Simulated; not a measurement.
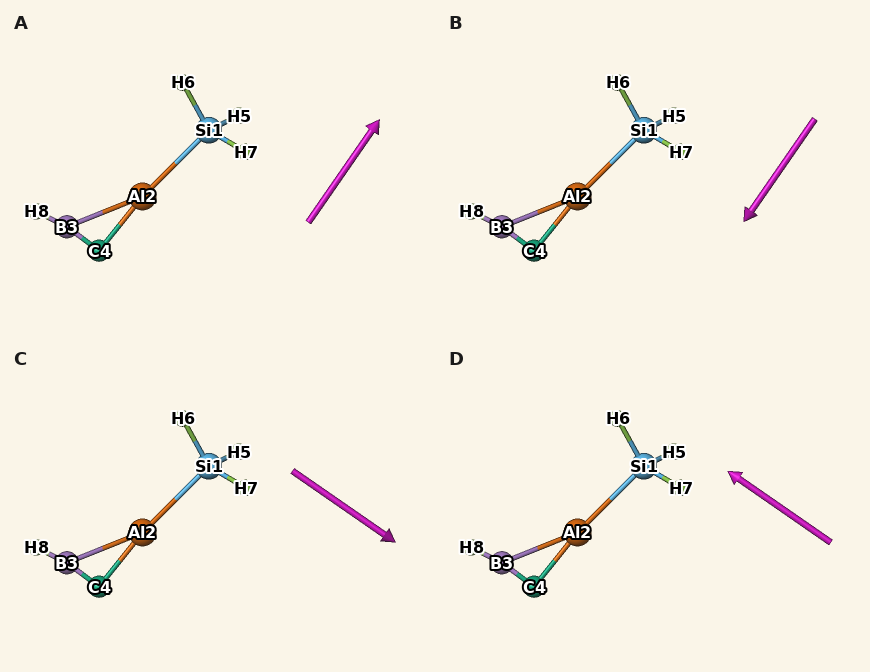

The same molecule four times, each with an arrow. Computed geometry: PBE0-D4/def2-TZVP optimisation. No frequency run is at hand to confirm it as a minimum. Level of theory: RKS PBE0-D4/def2-TZVP.

### Which arrow points along the dipole moment, from the negative to the positive end?

A. The dipole moment is 3.97 D; it points from the side of H8 to the side of H5, H6 (the outermost atoms at the two ends).

Run time: the PBE0-D4/def2-TZVP run behind this (8 atoms in its input) took 19 s (wall time) on 2 threads of Intel Xeon Platinum 8488C. The host was shared, so the time is rough. The program was a development build.
